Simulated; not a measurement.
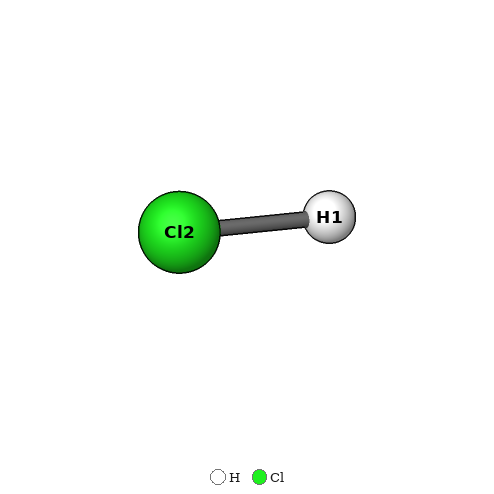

Harmonic vibrations computed with RKS PBE0-D4/def2-TZVP at a stationary point of the same level.

How many imaginary frequencies does it have?

A minimum: no imaginary frequency, and the lowest mode lies at 2997 cm⁻¹.

How many vibrational modes are there, and where do they lie?

1 modes: 2997 cm⁻¹.

The PBE0-D4/def2-TZVP vibrational analysis behind this (2 atoms in its input) needed 1.1 s of wall time on 4 threads of Arm Neoverse V1. The host was shared, so the time is rough. The program was a development build.
